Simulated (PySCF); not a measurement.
C₃H₁₂N₂SSi₃

```xyz
21

C     3.6850    0.9799   -0.1617
S     2.4423    1.4891    1.0674
Si    0.8950    0.0287    0.6667
N    -0.4266    0.1390    1.7638
C     0.1778    0.2306   -1.0756
Si   -1.0828   -1.1133   -1.5461
Si   -2.9042   -1.1384   -0.1207
C    -3.2614    0.6178    0.4086
N    -3.4226    1.7143    0.7037
H     3.9014   -0.0775   -0.0452
H     3.3187    1.1861   -1.1627
H     4.5767    1.5663    0.0319
H     1.5098   -1.2827    0.8756
H    -1.0465    0.9297    1.6699
H    -0.2257    0.0070    2.7422
H     0.9871    0.2261   -1.8057
H    -0.2969    1.2099   -1.1550
H    -1.4874   -0.8713   -2.9425
H    -0.3942   -2.4132   -1.5426
H    -2.7850   -1.8679    1.1442
H    -4.1694   -1.5432   -0.7541
```

Geometry: GFN2-xTB.

The calculation used PySCF 2.14.0, PBE0/pcSseg-1, SCF density, gas phase, non-relativistic.

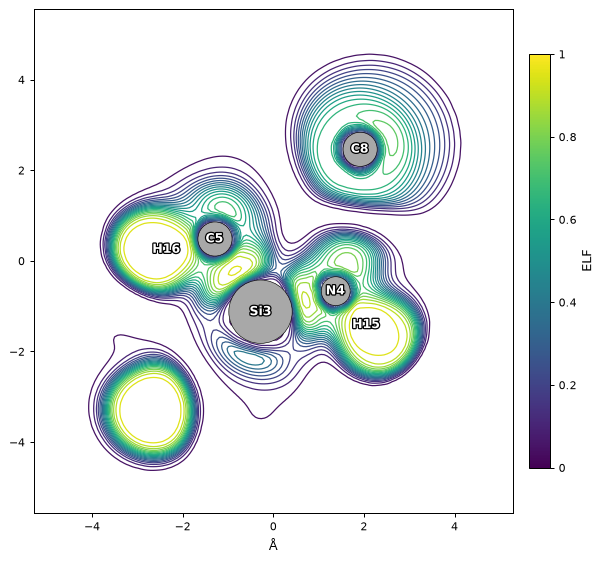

Figure 1. ELF on the plane of atoms Si3, N4 and H15. Grey discs cover the atomic cores.

Q: What does the map show?

A: The section cuts through Si, N, C and H sites. Si–N (1.72 Å): the ELF peaks at about 0.90 between the atoms: a shared but strongly polarised pair. C–Si (1.89 Å): the ELF peaks at about 0.95 between the atoms (a covalent bond). N–H (1.01 Å): the ELF climbs to about 1 towards the hydrogen, as it does in any bond to H: a covalent bond by its length.

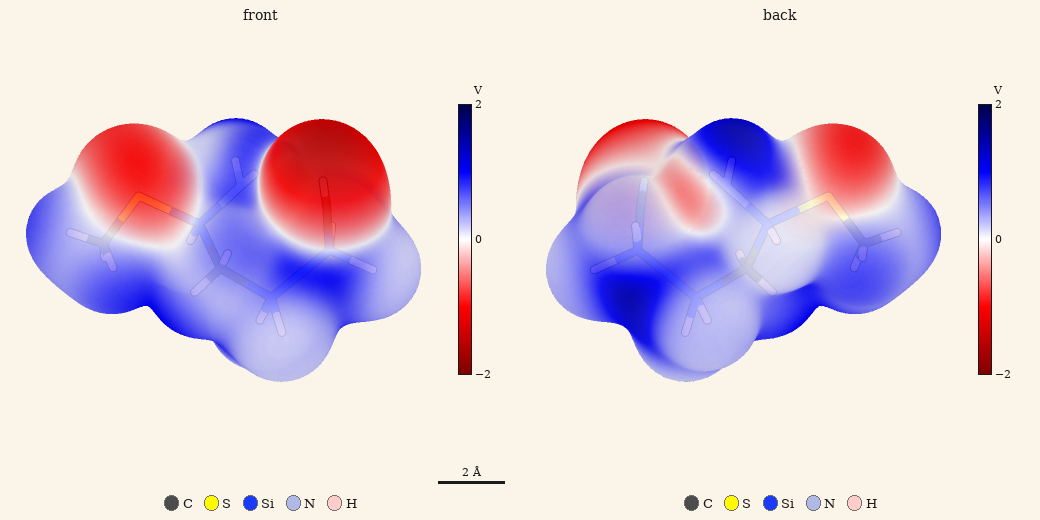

Figure 2. The electrostatic potential painted on the density surface at 0.001 e/bohr³, seen from the front and from behind; the colour scale runs from red (negative) to blue (positive).

Q: Which sites attract a positive test charge, and which a negative one?

A: A positive charge is drawn to the negative regions and a negative charge to the positive ones. The most negative region (about −1.5 V, or −35 kcal/mol for a unit charge) lies over N9, the most positive (about +1.4 V, or +32 kcal/mol for a unit charge) over Si7 and H15. N9 is a likely acceptor of a hydrogen bond.

Q: What dipole moment does the calculation give?

A: Its dipole moment is 3.87 D.

Run time: the PBE0/pcSseg-1 NMR shielding run behind this (21 atoms in its input) took 96 s (wall time) on one thread of Arm Neoverse V1, with a peak memory of 1.2 GiB. The host was shared, so the time is rough.
